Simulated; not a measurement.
# BaO: response at fixed volumes, part 2 of 2

This session takes BaO and sets out to find the volume at zero pressure and compute its response at set volumes.

DFT PBEsol, scalar-relativistic, plane waves, PAW. Earlier steps stand in the parts before. The cell was made up by rule, so the compound may not exist in this form.

### Step 4. Elastic constants at 0.944 V0

input.yaml reads:

```yaml
crystal:
  lattice:
    - [0.0, 2.6977, 2.6977]
    - [2.6977, 0.0, 2.6977]
    - [2.6977, 2.6977, 0.0]
  atoms:
    - { symbol: Ba, position: [0.0, 0.0, 0.0] }
    - { symbol: O, position: [0.5, 0.5, 0.5] }
basis:
  ecutwfc: 420
kpoints:
  mp_grid: { grid: [10, 10, 10] }
hamiltonian:
  xc: pbesol
scf:
  occupations: { method: fixed }
output:
  forces: true
  stress: true
  eigenvalues: true
elastic:
  mode: relaxed_ion
  stencil: two_point
```

Run with:

```sh
dft run input.yaml --threads 1 --pin off --max-ram 1228MiB --backend cpu --events-out ev --progress --plain --runs-dir out
```

Log:

```text
Warning: RAYON_NUM_THREADS=1 ignored (pool sized by the plan → 1); use --threads N
Engine: dft, x86_64-unknown-linux-gnu
Pseudopotentials: kind: paw
Pseudopotential: Ba, paw, valence charge 10, recommended cutoff 420 eV (normal), Ba.paw
Pseudopotential: O, paw, valence charge 6, recommended cutoff 420 eV (normal), O.paw
Functional definition: PBEsol
  exchange = pbesol_x
  correlation = pbesol_c
Crystal: 2 atoms, lattice volume = 39.265 Å³
Basis set: ecut = 420 eV, 749 PW (Γ), exchange–correlation on 54×54×54 points (8 copies of the dense FFT grid, shifted against one another)
Bands: 12, of which v1, the nominal top of the filled ones, is band 8 counted from 1 (7 counted from 0)
Symmetry: 48 space group operations
Space group: Fm-3m (ITA 225), of the structure as read, at distance tolerance 3.4e-5 Å
k-points: 47 of 1000
Non-local potential: Ba, projectors of the file, l = 0: 3, l = 1: 2, l = 2: 2, l = 3: 2
Non-local potential: O, projectors of the file, l = 0: 2, l = 1: 2, l = 2: 1
PAW form: soft (Blöchl's): semilocal exchange-correlation on the pseudo side does not see the compensation charge
PAW frozen core: Ba, regenerated for the run's functional, and the local potential with it (the file was generated under x = pbe(κ = 0.804, μ = 0.2195149727645171), c = pbe(β = 0.06672455060314922))
PAW frozen core: O, regenerated for the run's functional, and the local potential with it (the file was generated under x = pbe(κ = 0.804, μ = 0.2195149727645171), c = pbe(β = 0.06672455060314922))
PAW one-centre angular grid: Ba, 194 points (default); XC on 64 Gauss nodes
PAW one-centre angular grid: O, 110 points (default); XC on 64 Gauss nodes
Initial density: superposition of atomic densities (neutral atoms: chi_scale 0, normalization atom), corrected by the library's trained network
Initial wavefunctions: pseudopotential atomic-orbital guess
Functional: x = pbesol(κ = 0.804, μ = 0.12345679012345678), c = pbesol(β = 0.046)
SCF iter   1: F=—  HF=-6426.076666 eV  |F-HF|=—  |Δ(HF+E_count)|=         —  Δρ=1.37e-2  dr2=7.23e-2  ethr=1.77e-3  ⟨swp⟩=4.7  Hψ=3361  notcnv=0  defer=75
preconditioner: auto → none  [insulator: Δε(μ)=1.401 eV  Ē_g=13.372 eV  n_scr=14 (ndim 8)  ℏωp=22.2 eV  f_vac=0.000  ε∞_Penn≈3.7]
SCF iter   2: F=—  HF=-6426.077771 eV  |F-HF|=—  |Δ(HF+E_count)|=   1.10e-3  Δρ=1.48e-2  dr2=8.03e-2  ethr=4.52e-4  ⟨swp⟩=2.4  Hψ=1402  notcnv=0  defer=84
SCF iter   3: F=—  HF=-6426.060203 eV  |F-HF|=—  |Δ(HF+E_count)|=   1.76e-2  Δρ=8.79e-4  dr2=1.76e-4  ethr=4.52e-4  ⟨swp⟩=2.5  Hψ=827  notcnv=0  defer=85
SCF iter   4: F=—  HF=-6426.060297 eV  |F-HF|=—  |Δ(HF+E_count)|=   9.45e-5  Δρ=5.23e-4  dr2=8.40e-5  ethr=1.10e-6  ⟨swp⟩=2.1  Hψ=1005  notcnv=0  defer=90
SCF iter   5: F=—  HF=-6426.060284 eV  |F-HF|=—  |Δ(HF+E_count)|=   1.35e-5  Δρ=5.38e-5  dr2=1.06e-6  ethr=5.25e-7  ⟨swp⟩=2.0  Hψ=707  notcnv=0  defer=79
SCF iter   6: F=—  HF=-6426.060283 eV  |F-HF|=—  |Δ(HF+E_count)|=   5.61e-7  Δρ=4.66e-6  dr2=8.51e-9  ethr=6.63e-9  ⟨swp⟩=2.2  Hψ=879  notcnv=0  defer=68
SCF iter   7: F=—  HF=-6426.060283 eV  |F-HF|=—  |Δ(HF+E_count)|=  2.36e-10  Δρ=7.97e-7  dr2=3.33e-10  ethr=5.32e-11  ⟨swp⟩=2.0  Hψ=853  notcnv=0  defer=69
SCF iter   8: F=—  HF=-6426.060283 eV  |F-HF|=—  |Δ(HF+E_count)|=  6.91e-11  Δρ=6.87e-8  dr2=1.65e-12  ethr=2.08e-12  ⟨swp⟩=2.1  Hψ=710  notcnv=0  defer=69
SCF iter   9: F=-6426.060283 eV  HF=-6426.060283 eV  |F-HF|=1.82e-12  |Δ(HF+E_count)|=    0.00e0  Δρ=7.63e-9  dr2=1.59e-14  ethr=1.00e-12  ⟨swp⟩=8.5  Hψ=4220  notcnv=0
SCF 1 converged in 9 iterations: F = -6426.060283 eV  dr2 = 1.59e-14
Crystal: 2 atoms, lattice volume = 39.187 Å³
Symmetry: 16 space group operations
k-points: 102 of 1000
Initial density: handed on by an earlier stage of this run
Initial wavefunctions: those handed on with the density
iter 1 solved again at ethr=3.70e-8 eV; its pass at ethr=3.10e-3 eV (dr2=5.92e-6 eV) is discarded
SCF iter   1: F=—  HF=-6426.057999 eV  |F-HF|=—  |Δ(HF+E_count)|=         —  Δρ=2.14e-4  dr2=9.80e-6  ethr=3.70e-8  ⟨swp⟩=2.2  Hψ=7552  notcnv=0  defer=199
preconditioner: auto → none  [insulator: Δε(μ)=1.604 eV  Ē_g=13.471 eV  n_scr=14 (ndim 8)  ℏωp=22.2 eV  f_vac=0.000  ε∞_Penn≈3.7]
SCF iter   2: F=—  HF=-6426.058001 eV  |F-HF|=—  |Δ(HF+E_count)|=   1.48e-6  Δρ=1.10e-4  dr2=3.39e-6  ethr=3.70e-8  ⟨swp⟩=2.0  Hψ=1938  notcnv=0  defer=115
SCF iter   3: F=—  HF=-6426.058001 eV  |F-HF|=—  |Δ(HF+E_count)|=   8.78e-8  Δρ=9.72e-5  dr2=3.30e-6  ethr=2.12e-8  ⟨swp⟩=2.0  Hψ=1938  notcnv=0  defer=103
SCF iter   4: F=—  HF=-6426.058001 eV  |F-HF|=—  |Δ(HF+E_count)|=   3.80e-7  Δρ=8.83e-6  dr2=1.33e-8  ethr=2.06e-8  ⟨swp⟩=2.0  Hψ=1529  notcnv=0  defer=90
SCF iter   5: F=—  HF=-6426.058001 eV  |F-HF|=—  |Δ(HF+E_count)|=   1.45e-7  Δρ=8.34e-7  dr2=1.37e-10  ethr=8.34e-11  ⟨swp⟩=2.3  Hψ=1982  notcnv=0  defer=88
SCF iter   6: F=—  HF=-6426.058001 eV  |F-HF|=—  |Δ(HF+E_count)|=  8.19e-11  Δρ=1.44e-7  dr2=4.79e-12  ethr=8.57e-13 (applied; sched 1.00e-12)  ⟨swp⟩=2.1  Hψ=1960  notcnv=0  defer=88
SCF iter   7: F=—  HF=-6426.058001 eV  |F-HF|=—  |Δ(HF+E_count)|=  8.19e-12  Δρ=2.92e-8  dr2=1.78e-13  ethr=2.99e-14 (applied; sched 1.00e-12)  ⟨swp⟩=2.1  Hψ=1893  notcnv=0  defer=88
SCF iter   8: F=-6426.058001 eV  HF=-6426.058001 eV  |F-HF|=2.73e-12  |Δ(HF+E_count)|=    0.00e0  Δρ=2.51e-9  dr2=1.13e-15  ethr=1.00e-12  ⟨swp⟩=4.4  Hψ=4128  notcnv=0
SCF 2 converged in 8 iterations: F = -6426.058001 eV  dr2 = 1.13e-15
Crystal: 2 atoms, lattice volume = 39.344 Å³
iter 1 solved again at ethr=3.85e-11 eV; its pass at ethr=3.10e-3 eV (dr2=6.16e-9 eV) is discarded
SCF iter   1: F=—  HF=-6426.062441 eV  |F-HF|=—  |Δ(HF+E_count)|=         —  Δρ=1.37e-5  dr2=8.19e-9  ethr=3.85e-11  ⟨swp⟩=2.9  Hψ=7547  notcnv=0  defer=108
preconditioner: auto → none  [insulator: Δε(μ)=1.626 eV  Ē_g=13.457 eV  n_scr=14 (ndim 8)  ℏωp=22.2 eV  f_vac=0.000  ε∞_Penn≈3.7]
SCF iter   2: F=—  HF=-6426.062445 eV  |F-HF|=—  |Δ(HF+E_count)|=   3.38e-6  Δρ=7.76e-6  dr2=8.62e-9  ethr=3.85e-11  ⟨swp⟩=2.0  Hψ=1940  notcnv=0  defer=108
SCF iter   3: F=—  HF=-6426.062445 eV  |F-HF|=—  |Δ(HF+E_count)|=   2.50e-8  Δρ=5.52e-6  dr2=5.36e-10  ethr=3.85e-11  ⟨swp⟩=2.0  Hψ=1530  notcnv=0  defer=108
SCF iter   4: F=—  HF=-6426.062445 eV  |F-HF|=—  |Δ(HF+E_count)|=   6.80e-8  Δρ=8.84e-7  dr2=9.83e-12  ethr=3.35e-12  ⟨swp⟩=2.0  Hψ=1938  notcnv=0  defer=108
SCF iter   5: F=—  HF=-6426.062445 eV  |F-HF|=—  |Δ(HF+E_count)|=   1.84e-9  Δρ=7.99e-8  dr2=1.31e-13  ethr=6.15e-14 (applied; sched 1.00e-12)  ⟨swp⟩=2.0  Hψ=1909  notcnv=0  defer=108
SCF iter   6: F=-6426.062445 eV  HF=-6426.062445 eV  |F-HF|=9.09e-13  |Δ(HF+E_count)|=  1.55e-11  Δρ=4.90e-9  dr2=2.99e-15  ethr=1.00e-12  ⟨swp⟩=4.5  Hψ=4133  notcnv=0
SCF 3 converged in 6 iterations: F = -6426.062445 eV  dr2 = 2.99e-15
Symmetry: 8 space group operations
k-points: 171 of 1000
iter 1 solved again at ethr=8.46e-9 eV; its pass at ethr=3.10e-3 eV (dr2=1.35e-6 eV) is discarded
SCF iter   1: F=—  HF=-6426.060281 eV  |F-HF|=—  |Δ(HF+E_count)|=         —  Δρ=8.30e-5  dr2=1.85e-6  ethr=8.46e-9  ⟨swp⟩=3.1  Hψ=13559  notcnv=0  defer=300
preconditioner: auto → none  [insulator: Δε(μ)=1.624 eV  Ē_g=13.464 eV  n_scr=14 (ndim 8)  ℏωp=22.2 eV  f_vac=0.000  ε∞_Penn≈3.7]
SCF iter   2: F=—  HF=-6426.060284 eV  |F-HF|=—  |Δ(HF+E_count)|=   2.83e-6  Δρ=3.66e-5  dr2=2.69e-7  ethr=8.46e-9  ⟨swp⟩=2.4  Hψ=3443  notcnv=0  defer=299
SCF iter   3: F=—  HF=-6426.060284 eV  |F-HF|=—  |Δ(HF+E_count)|=   5.86e-8  Δρ=5.85e-6  dr2=5.02e-9  ethr=1.68e-9  ⟨swp⟩=2.9  Hψ=3710  notcnv=0  defer=300
SCF iter   4: F=—  HF=-6426.060284 eV  |F-HF|=—  |Δ(HF+E_count)|=   6.04e-9  Δρ=2.90e-6  dr2=3.17e-9  ethr=3.14e-11  ⟨swp⟩=2.3  Hψ=3134  notcnv=0  defer=300
SCF iter   5: F=—  HF=-6426.060284 eV  |F-HF|=—  |Δ(HF+E_count)|=  6.74e-10  Δρ=2.89e-7  dr2=2.02e-11  ethr=1.98e-11  ⟨swp⟩=2.0  Hψ=2560  notcnv=0  defer=300
SCF iter   6: F=—  HF=-6426.060284 eV  |F-HF|=—  |Δ(HF+E_count)|=  7.28e-12  Δρ=5.76e-8  dr2=7.74e-13  ethr=1.26e-13 (applied; sched 1.00e-12)  ⟨swp⟩=2.2  Hψ=3245  notcnv=0  defer=300
SCF iter   7: F=-6426.060284 eV  HF=-6426.060284 eV  |F-HF|=3.64e-12  |Δ(HF+E_count)|=  9.09e-13  Δρ=6.47e-9  dr2=9.32e-15  ethr=1.00e-12  ⟨swp⟩=4.8  Hψ=7150  notcnv=0
SCF 4 converged in 7 iterations: F = -6426.060284 eV  dr2 = 9.32e-15
iter 1 solved again at ethr=3.72e-12 eV; its pass at ethr=3.10e-3 eV (dr2=5.95e-10 eV) is discarded
SCF iter   1: F=—  HF=-6426.060281 eV  |F-HF|=—  |Δ(HF+E_count)|=         —  Δρ=2.96e-6  dr2=5.47e-10  ethr=3.72e-12  ⟨swp⟩=3.0  Hψ=13112  notcnv=0  defer=181
SCF iter   2: F=—  HF=-6426.060284 eV  |F-HF|=—  |Δ(HF+E_count)|=   3.13e-6  Δρ=1.43e-6  dr2=2.04e-10  ethr=3.42e-12  ⟨swp⟩=2.0  Hψ=3249  notcnv=0  defer=181
SCF iter   3: F=—  HF=-6426.060284 eV  |F-HF|=—  |Δ(HF+E_count)|=  3.45e-10  Δρ=1.05e-6  dr2=3.45e-10  ethr=1.27e-12  ⟨swp⟩=2.0  Hψ=3173  notcnv=0  defer=181
SCF iter   4: F=—  HF=-6426.060284 eV  |F-HF|=—  |Δ(HF+E_count)|=  4.46e-11  Δρ=1.17e-7  dr2=1.98e-12  ethr=1.27e-12  ⟨swp⟩=2.0  Hψ=2997  notcnv=0  defer=181
SCF iter   5: F=—  HF=-6426.060284 eV  |F-HF|=—  |Δ(HF+E_count)|=  2.73e-12  Δρ=2.07e-8  dr2=1.07e-13  ethr=1.24e-14 (applied; sched 1.00e-12)  ⟨swp⟩=2.0  Hψ=2742  notcnv=0  defer=181
SCF iter   6: F=-6426.060284 eV  HF=-6426.060284 eV  |F-HF|=0.00e0  |Δ(HF+E_count)|=    0.00e0  Δρ=6.00e-9  dr2=9.40e-15  ethr=1.00e-12  ⟨swp⟩=4.0  Hψ=6723  notcnv=0
SCF 5 converged in 6 iterations: F = -6426.060284 eV  dr2 = 9.40e-15
SCF converged after 9 iterations
Free energy (F): -6426.060283 eV
Harris-Foulkes:  -6426.060283 eV  (|F-HF|=1.82e-12)
Internal energy: -6426.060283 eV  (E = F + TS)
E sigma→0 (E₀):  -6426.060283 eV
Fermi energy:    9.560015 eV
--- Per-component energies (eV) ---
  E_band       = -0.664272
  E_kinetic    = 346.632736
  E_local      = -527.352534  (includes V_loc(G=0)·N_el)
  E_nonlocal   = 106.966803
  E_hartree    = 188.909683
  E_xc         = -242.276739
  E_vxc        = -232.462239  (∫ρ·V_xc dr)
  E_paw        = -5292.551060  (= ΣΔE_a)
  E_vpaw       = -72.270786  (= ΣTr[D̂ρ^β])
  E_aug_tail   = 0.002385  (compensation charges beyond the density's cutoff)
  E_ewald      = -1006.578279
  E_core_change = 0.186721  (= ΣΔE_core)
  E_smearing   = -0.000000  (= −TS)
  E_closure    = -0.000000  (closes the sum)
  Σ components = -6426.060283   (vs F -6426.060283, Δ=0.00e0)
--- Forces (eV/Å), atoms counted from 1 ---
  atom   1  Ba    -0.00000000     0.00000000     0.00000000
  atom   2  O      0.00000000    -0.00000000     0.00000000
  max |Σ_I F_I| component: 2.60e-29 eV/Å
--- Stress (GPa, compression-positive) ---
        4.562650      -0.000000       0.000000
       -0.000000       4.562650       0.000000
        0.000000       0.000000       4.562650
  P = ⅓ Tr σ = 4.5626 GPa (45.626 kbar)
--- Band table (eV; the first three rows and the last of 47) ---
  k-point 0: bands = ["-16.2466", "-5.6241", "-0.5639", "-0.5639", "-0.5639", "8.8462", "8.8462", "8.8462", "13.3079", "14.1749", "14.1749", "14.1749"]
  k-point 1: bands = ["-16.2135", "-5.7165", "-0.5927", "-0.5777", "-0.5777", "8.6206", "8.7085", "8.7085", "13.7466", "13.9895", "14.3596", "14.3596"]
  k-point 2: bands = ["-16.1248", "-5.9588", "-0.6644", "-0.6131", "-0.6131", "8.1358", "8.3790", "8.3790", "13.7449", "14.8861", "14.8861", "14.9435"]
  k-point 46: bands = ["-15.7737", "-6.1400", "-2.1086", "-1.7595", "-0.7016", "7.9505", "9.2098", "9.3489", "13.0580", "14.9056", "16.6945", "19.0673"]
--- Elastic constants: 2 strain directions × 2 members + reference (group order 48) ---
  dense FFT box of the reference and of every strained cell: 27×27×27
  strains applied: 11, 23; error gains: componentwise 1.00 (the most a stress slope's error grows in a printed constant), spectral 1.73 (1 for all six strains in a standard setting)
  C = ∂σ_k/∂η_j (tension-positive GPa; Voigt order 11 22 33 23 13 12):
       176.676     58.998     58.998      0.000     -0.000     -0.000
        58.998    176.676     58.998     -0.000      0.000      0.000
        58.998     58.998    176.676     -0.000      0.000      0.000
        -0.000      0.000      0.000     31.456      0.000     -0.000
        -0.000      0.000     -0.000     -0.000     31.456      0.000
         0.000     -0.000     -0.000     -0.000     -0.000     31.456
  reference stress σ⁰ (GPa):     -4.563     -4.563     -4.563     -0.000     -0.000      0.000
  C* (energy form; C + prestress term) asymmetry max|C*_kj − C*_jk| = 7.105e-15 GPa — a small one proves nothing (zero by symmetry where the batch's group is 432, −43m or m−3m); a large one is finite-difference/SCF noise where every solve meets its electron count
  moduli (Voigt/Reuss/Hill, GPa): K = 98.22/98.22/98.22   G = 42.41/38.65/40.53   E = 106.89   ν = 0.319
  mechanically stable: yes (min eigenvalue of sym C = 31.46 GPa)
  strain η (Voigt 11):  stress-route row diagonal C_11 = 176.68 GPa, energy-path curvature d²(F+E_count+ΔE)/dδ²/Ω₀ = 176.59 GPa
         δ    σ_11 (GPa)             F (eV)   n_scf  n_hpsi   n_pw
    -2.000e-3      -4.9204       -6426.0580008       8   25114    785   relax 0 steps, max|allowed force component| 6.90e-31 eV/Å
     2.000e-3      -4.2137       -6426.0624448       6   21209    785   relax 0 steps, max|allowed force component| 8.97e-30 eV/Å
  strain η (Voigt 23):  stress-route row diagonal C_44 = 31.46 GPa, energy-path curvature d²(F+E_count+ΔE)/dδ²/Ω₀ = 33.61 GPa
         δ    σ_23 (GPa)             F (eV)   n_scf  n_hpsi   n_pw
    -2.000e-3      -0.0629       -6426.0602843       7   40489    785   relax 0 steps, max|allowed force component| 2.56e-29 eV/Å
     2.000e-3       0.0629       -6426.0602843       6   35662    785   relax 0 steps, max|allowed force component| 5.76e-29 eV/Å
```

It took 8.3 s on 1 thread of Intel Xeon 6975P-C (Granite Rapids), shared host; peak memory 0.42 GiB.

The cell stands under 4.6 GPa, so these are stress–strain coefficients at that pressure.

What follows for a polycrystal (Hill averages; density 6.484 g/cm³):

| quantity | value |
| --- | --- |
| bulk modulus B | 98.2 GPa |
| shear modulus G | 40.5 GPa |
| B/G | 2.42 |
| universal anisotropy index | 0.49 |
| sound speeds v_l, v_t | 4846, 2500 m/s |
| Debye temperature Θ | 309 K |

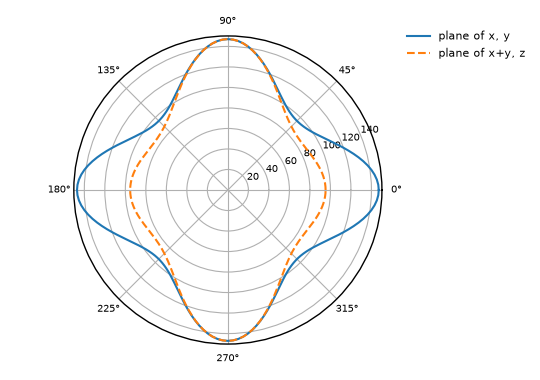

Young's modulus (GPa, as the radius) by direction in planes through the Cartesian axes; the angle runs from the first direction named to the second, and planes that repeat another are left out.

### Step 5. What came out

What follows sums up all 2 parts.

| quantity | value |
| --- | --- |
| reference volume V0, last point of the coarse search | 20.80 Å³/atom at -0.4 GPa |
| pressure, gap at 0.944 V0 | 4.6 GPa, 1.62 eV |
| C11, C12, C44 (relaxed-ion at 0.944 V0) | 177, 59, 31 GPa |
| B, G, E (Hill) (relaxed-ion at 0.944 V0) | 98, 41, 107 GPa |
| Poisson ratio (relaxed-ion at 0.944 V0) | 0.32 |
| Debye temperature at 0.944 V0 | 309 K |

In words: The tensor at 0.944 V0 is positive definite (least eigenvalue 31 GPa), so the crystal resists every homogeneous strain. B/G = 2.42 lies over 1.75, which by Pugh's rule of thumb suggests ductile behaviour (a rule drawn from metals; insulators like this are brittle in practice); Young's modulus ranges from about 85 to 147 GPa with direction.

These are semilocal Kohn-Sham gaps, which aren't the measured quantity. Such gaps usually fall short of the measured ones.
